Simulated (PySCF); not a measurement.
C4HF2N2 (SMILES Fc1[c]ncc(F)n1) (doublet)

The calculation's input:

```
{"job": {"kind": "epr", "basis": "pcH-1"}, "charge": 0, "multiplicity": 2}
F      2.619822    -0.912660     0.129760
C      1.431454    -0.351517     0.048075
C      1.238107     1.011483    -0.150535
N      0.055934     1.492267    -0.219692
C     -1.034072     0.751961    -0.111451
C     -0.821664    -0.610908     0.086174
F     -1.848679    -1.443720     0.206690
N      0.383433    -1.135335     0.162007
H     -2.010774     1.204422    -0.176209
```

Command:

```sh
OMP_NUM_THREADS=1 python probes_run.py task.json out
```

Geometry: GFN2-xTB.

The calculation used UKS B3LYP, pcH-1 on C F H N, non-relativistic, mean-field spin-orbit, GIAO in PySCF.

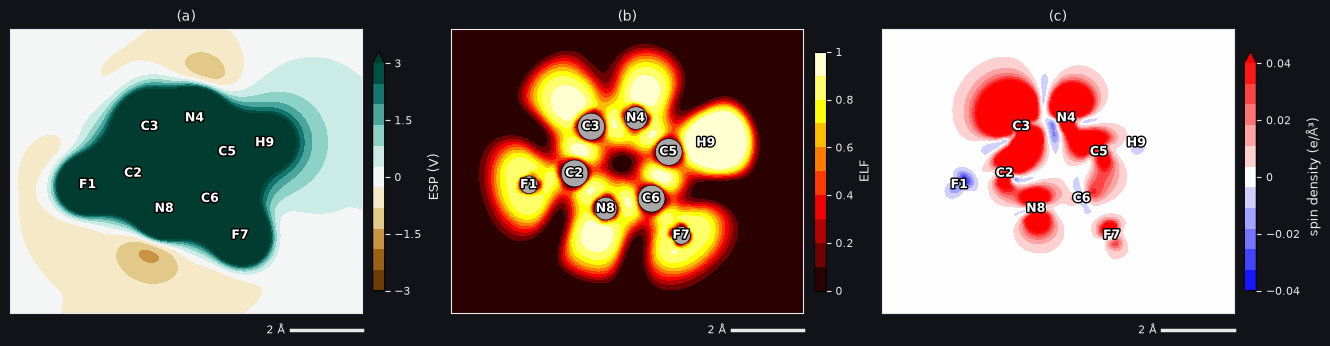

Figure 1. (a) electrostatic potential; (b) electron localisation function; (c) spin density on the molecular plane. Grey discs cover the atomic cores in the ELF map.

Question: Read the bonding off the picture.

Answer: The plane passes through F, C, N and H nuclei. C–N (1.28 Å): the ELF peaks at about 0.90 between the atoms; a covalent bond. C–F (1.32 Å): the ELF peaks at about 0.85 between the atoms (a shared but strongly polarised pair). C–C (1.39 Å): the ELF peaks at about 0.95 between the atoms, as expected for localised, covalent bonding. C–H (1.08 Å): the ELF climbs to about 1 towards the hydrogen, as it does in any bond to H; a covalent bond by its length. C–N (1.32 Å): the ELF peaks at about 0.90 between the atoms, as expected for localised, covalent bonding. The ELF also peaks beside F7, N8, F1, C3 and N4, away from the bonds: non-bonding electrons, paired or unpaired. The unpaired spin (1 electron) lies mostly on C3 (about 0.7), N4 (about 0.2) and C2 (about 0.1), in electrons by Hirshfeld's partition. In this plane, outside the dense part of the molecule, the potential is most negative (−1.5 V) near N8.

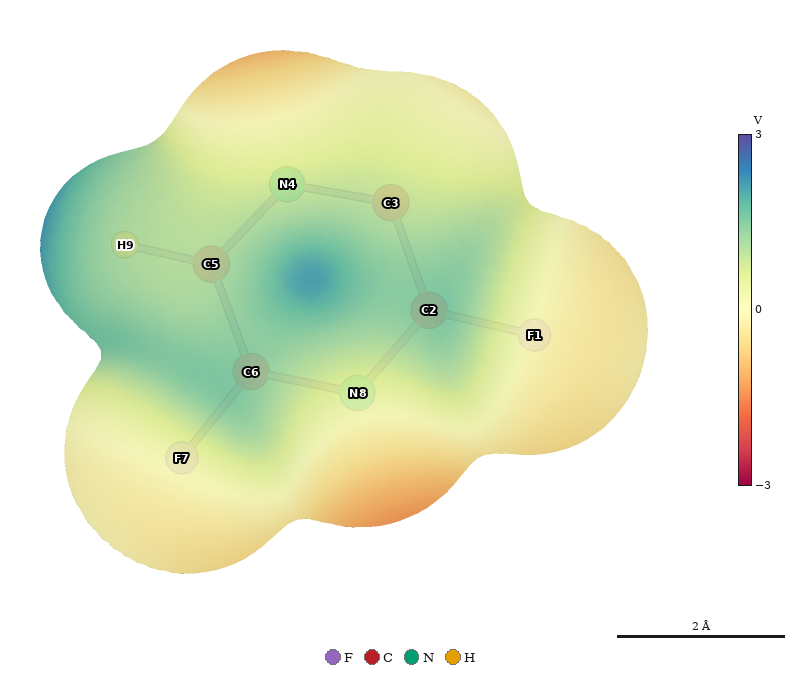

Figure 2. The electrostatic potential painted on the density surface at 0.004 e/bohr³, seen across its widest extent; red is negative and blue positive.

Question: Which sites attract a positive test charge, and which a negative one?

Answer: A positive charge is drawn to the negative regions and a negative charge to the positive ones. The most negative region (about −1.3 V) lies over N8, the most positive (about +2.2 V) over C2, C3, C6 and H9. N8 is a likely acceptor of a hydrogen bond.

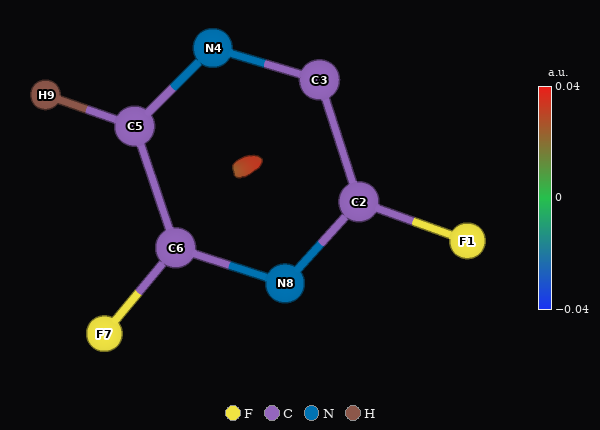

Figure 3. Non-covalent interaction (NCI) plot: the surface where the reduced density gradient is 0.4, for densities under 0.05 a.u., coloured by sign(λ₂)ρ; seen at a tilt.

Question: What holds or crowds the atoms apart from the covalent bonds?

Answer: Inside the ring or cage of C2, C3, N4, C5, C6 and N8: steric crowding (red).

Cost: the PySCF run behind this (9 atoms in its input) took 41 s on one thread of Arm Neoverse V2, with a peak memory of 0.82 GiB. The host was shared, so the time is rough.
